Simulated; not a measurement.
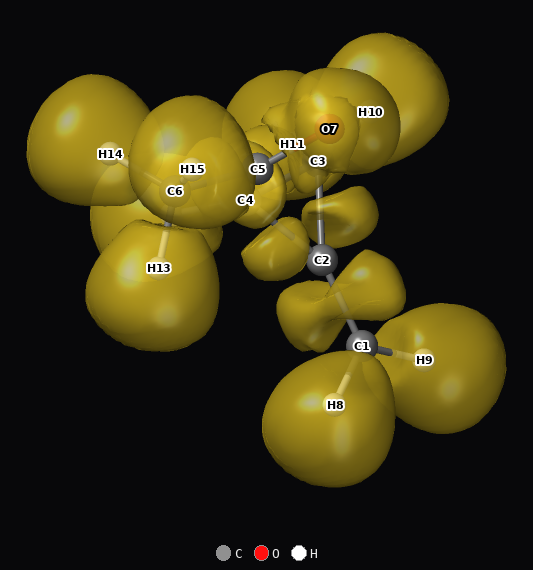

The picture shows: C$_{6}$H$_{8}$O. Isosurface of the electron localisation function at 0.75 (yellow), seen at an oblique angle. Core shells and regions of very low density are left out.

Geometry: r2SCAN-D4/def2-SVP.

Level of theory: isolated molecule in a Gaussian basis; Kohn-Sham density functional theory, functional PBE0.

```yaml
atoms:
  - { symbol: C, position_ang: [0.5718, -3.0615, 1.3900] }
  - { symbol: C, position_ang: [0.7317, -1.8173, 0.9607] }
  - { symbol: C, position_ang: [1.5735, -0.6750, 0.6666] }
  - { symbol: C, position_ang: [0.0539, -0.6010, 0.4488] }
  - { symbol: C, position_ang: [-0.7342, 0.2196, 1.4346] }
  - { symbol: C, position_ang: [-2.1651, 0.5061, 1.0489] }
  - { symbol: O, position_ang: [-0.2461, 0.6102, 2.4750] }
  - { symbol: H, position_ang: [-0.4185, -3.5245, 1.4379] }
  - { symbol: H, position_ang: [1.4315, -3.6588, 1.7100] }
  - { symbol: H, position_ang: [1.9298, -0.0761, 1.5151] }
  - { symbol: H, position_ang: [2.2160, -0.6892, -0.2213] }
  - { symbol: H, position_ang: [-0.3357, -0.6407, -0.5766] }
  - { symbol: H, position_ang: [-2.6986, -0.4360, 0.8404] }
  - { symbol: H, position_ang: [-2.1909, 1.0960, 0.1173] }
  - { symbol: H, position_ang: [-2.6701, 1.0576, 1.8521] }
```

### Describe the localisation domains.

At this value the surface marks out six regions between bonded C–C atoms (shared pairs), eight regions around hydrogen nuclei and one region on O in which the atom's valence shell and bonds are merged.

Values along some short contacts:
C–O (1.21 Å): the ELF peaks at about 0.85 between the atoms; a multiple bond. C–C (1.33 Å): the ELF peaks at about 0.90 between the atoms; a multiple bond.

Time and hardware: the run behind this (15 atoms in its input) took 8.1 s of wall time on 2 threads of Arm Neoverse V2. Launch command: `dft run input.yaml --threads 2 --pin off --max-ram 5220MiB --events-out events.jsonl --progress --plain --runs-dir runs`. The host was shared with other jobs. The program was a development build.
